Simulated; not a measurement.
# Calculations on Si₂H₄O₂

### Relaxation

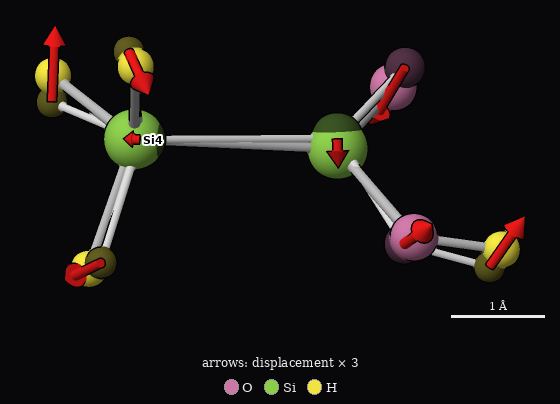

This is a relaxation of Si$_{2}$H$_{4}$O$_{2}$. The starting structure is drawn faded, the final one solid; red arrows show the displacements, 3 times their true length. The two geometries are superimposed by the best rigid fit.

The picture is a ball-and-stick view, seen from a free direction.

The run was meant to prepare an end point of a later path (torsion) calculation, from a guessed geometry; whether the relaxed structure still is that end point isn't judged here.

All numbers below come from an electronic-structure code, RKS PBE-D4/def2-SVP.

Input file:
```yaml
crystal:
  periodic: [false, false, false]
  atoms:
    - { symbol: O, position_ang: [1.36489, -1.58067, 1.36385] }
    - { symbol: Si, position_ang: [0.79761, -0.48395, 0.49236] }
    - { symbol: O, position_ang: [1.72123, 0.68667, -0.14927] }
    - { symbol: Si, position_ang: [-1.2744, 0.0697, -0.29411] }
    - { symbol: H, position_ang: [2.665, 0.7489, -0.01266] }
    - { symbol: H, position_ang: [-1.52226, -0.57114, -1.59392] }
    - { symbol: H, position_ang: [-2.30032, -0.38878, 0.65039] }
    - { symbol: H, position_ang: [-1.45176, 1.51927, -0.45665] }
basis:
  gaussian: { orbitals: def2-SVP }
hamiltonian:
  xc: pbe
  dispersion: d4
relax:
  f_tol: 0.015
  max_steps: 40
```

Launched with:
```bash
dft run input.yaml --threads 1 --pin off --max-ram 2048MiB --backend cpu --events-out ev --progress --plain --runs-dir out
```

### What happened in the run?

O1 moves most after the best rigid fit: 0.32 Å. Largest moves by element: O 0.32 Å, H 0.28 Å, Si 0.11 Å. Among the contacts that change: Si2–Si4 2.284 → 2.348 Å, Si2–O3 1.623 → 1.667 Å, O1–Si2 1.511 → 1.551 Å, Si4–H6 1.470 → 1.504 Å. Bond angles that change, for instance: Si2–O3–H5 123.5° → 114.6°, O1–Si2–Si4 135.6° → 129.3°, Si2–Si4–H8 112.7° → 109.1°. Among other motions, groups turn about Si2–Si4 by about 20°. After 16 accepted moves (17 points after the start) the energy has fallen by 4.52 kcal/mol. The largest force component goes from 1.8 to 0.014 eV/Å. The line search rejected the trial step at point 3 of the run, counted from 0. The forces were under the threshold at step 6 (counted from 0), but the run went on from there.

### Relaxation

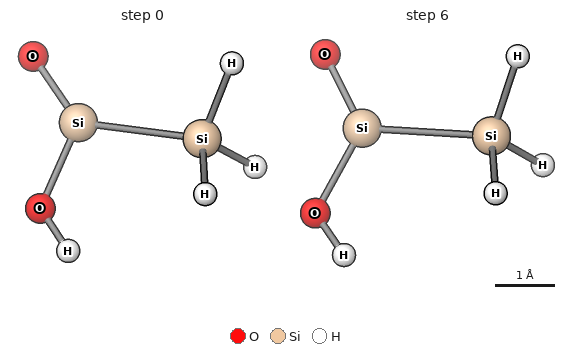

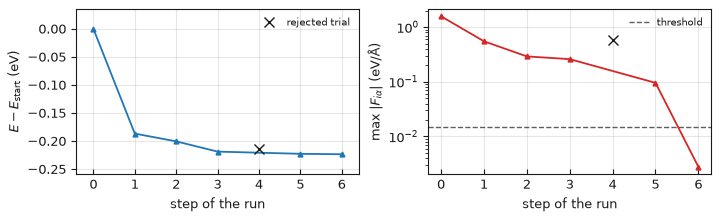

First and last geometry of a relaxation of Si2H4O2, with the history of the run. Style: ball-and-stick. Shown at a tilt.

The run was meant to prepare an end point of a later path (torsion) calculation, from a guessed geometry; whether the relaxed structure still is that end point isn't judged here.

Computed with RKS PBE-D4/def2-SVP. Settings: no spin polarisation; force threshold 0.015 eV/Å; at most 40 steps.

**Did the run converge, and what did it change?**

It converged. The atom that moves furthest after the best rigid fit is an O atom (0.20 Å). Largest moves by element: O 0.20 Å, H 0.17 Å, Si 0.10 Å. Near-neighbour distances that change, for instance: Si–Si 2.284 → 2.357 Å, O–Si 1.623 → 1.664 Å, O–Si 1.511 → 1.548 Å, H–Si 1.469 → 1.506 Å. Among the angles between lasting bonds that change: O–Si–Si 135.6° → 124.8°, O–Si–Si 101.8° → 111.8°, Si–O–H 123.5° → 116.1°. After 5 accepted moves (6 points after the start) the energy has fallen by 0.223 eV. The largest force component goes from 1.6 to 0.0028 eV/Å. The line search rejected the trial step at point 4 of the run, counted from 0.

| step | E − E(0), eV | largest force component, eV/Å | note |
| --- | --- | --- | --- |
| 0 | 0.0000 | 1.5756 |  |
| 1 | -0.1867 | 0.5505 |  |
| 2 | -0.2005 | 0.2908 |  |
| 3 | -0.2188 | 0.2592 |  |
| 4 | -0.2150 | 0.5726 | rejected |
| 5 | -0.2227 | 0.0956 |  |
| 6 | -0.2235 | 0.0028 |  |

### Path

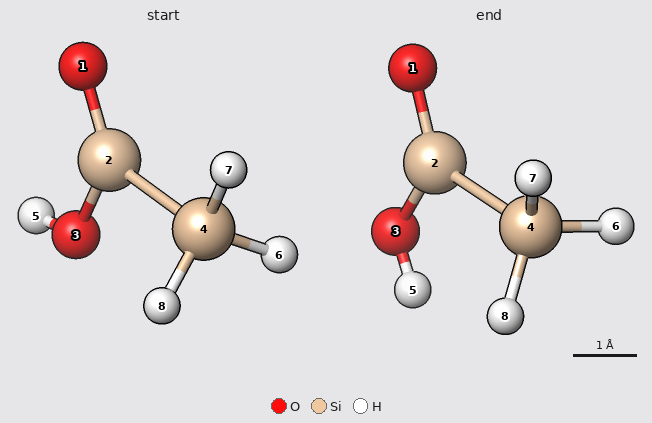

The two relaxed end points of a path for Si$_{2}$H$_{4}$O$_{2}$. The picture is a ball-and-stick view, seen from a free direction.

Computed with RKS PBE-D4/def2-SVP.

Input
```yaml
crystal:
  periodic: [false, false, false]
  atoms:
    - { symbol: O, position_ang: [1.268015, -1.395423, 1.609551] }
    - { symbol: Si, position_ang: [0.819497, -0.378995, 0.526702] }
    - { symbol: O, position_ang: [1.815354, 0.638795, -0.340461] }
    - { symbol: Si, position_ang: [-1.336741, 0.073927, -0.285676] }
    - { symbol: H, position_ang: [2.765695, 0.560741, -0.124103] }
    - { symbol: H, position_ang: [-1.416782, -0.398909, -1.710674] }
    - { symbol: H, position_ang: [-2.335848, -0.656288, 0.561152] }
    - { symbol: H, position_ang: [-1.579199, 1.556151, -0.2365] }
basis:
  gaussian: { orbitals: def2-SVP }
hamiltonian:
  xc: pbe
  dispersion: d4
neb:
  order_check: false
  images: 7
  f_tol: 0.03
  max_iterations: 60
  initial_path: idpp
  final_atoms:
    - { symbol: O, position_ang: [1.14865673, -1.78622915, 1.51170661] }
    - { symbol: Si, position_ang: [0.90950777, -0.56061789, 0.59662378] }
    - { symbol: O, position_ang: [2.12907769, 0.44081938, 0.06726316] }
    - { symbol: Si, position_ang: [-1.18596995, 0.07922124, -0.27355121] }
    - { symbol: H, position_ang: [1.8541449, 1.19801843, -0.48244903] }
    - { symbol: H, position_ang: [-1.35111295, -0.57540363, -1.6181358] }
    - { symbol: H, position_ang: [-2.27150661, -0.36863881, 0.65867133] }
    - { symbol: H, position_ang: [-1.23280657, 1.57282943, -0.46013783] }
```

Run as
```bash
dft run input.yaml --threads 1 --pin off --max-ram 2048MiB --backend cpu --events-out ev --progress --plain --runs-dir out
```

**What barrier does the band find between them, and by what path?**

Forward barrier 27.8 kJ/mol, backward barrier 11.6 kJ/mol, with image 4 at the top; the reaction energy is +16.1 kJ/mol. The motion is a rotation about the Si2–O3 bond by about 180°. No bond forms or breaks between the ends. Among the angles between lasting bonds that change up to the highest image: Si2–O3–H5 114.6° → 121.9°, O3–Si2–Si4 104.5° → 108.6°. The band converged in 19 iterations, with a climbing image at the top.

Energies of the converged images:

| image | path (Å) | E (kJ/mol) |
| --- | --- | --- |
| 0 | 0.00 | 0.0 |
| 1 | 0.28 | 2.4 |
| 2 | 0.55 | 11.1 |
| 3 | 0.83 | 22.7 |
| 4 | 1.11 | 27.8 |
| 5 | 1.40 | 23.8 |
| 6 | 1.69 | 17.9 |
| 7 | 1.97 | 16.2 |
| 8 | 2.26 | 16.1 |

The geometry at the top of the path:

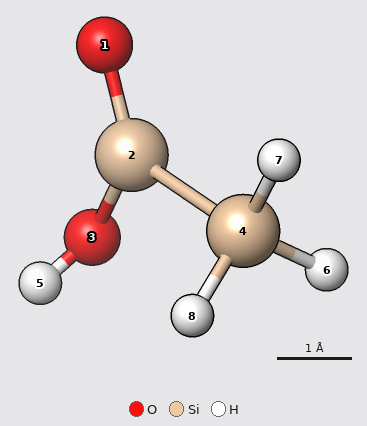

Wall times: PBE-D4/def2-SVP relaxation (2 runs, 8 atoms), 17 to 41 s each; PBE-D4/def2-SVP vibrational analysis, 66 s; PBE-D4/def2-SVP path search (8 atoms), 4.7 min. They ran on one thread of Arm Neoverse V1. The times give a sense of scale, and aren't a controlled comparison. The hosts were shared, and the program was a development build.
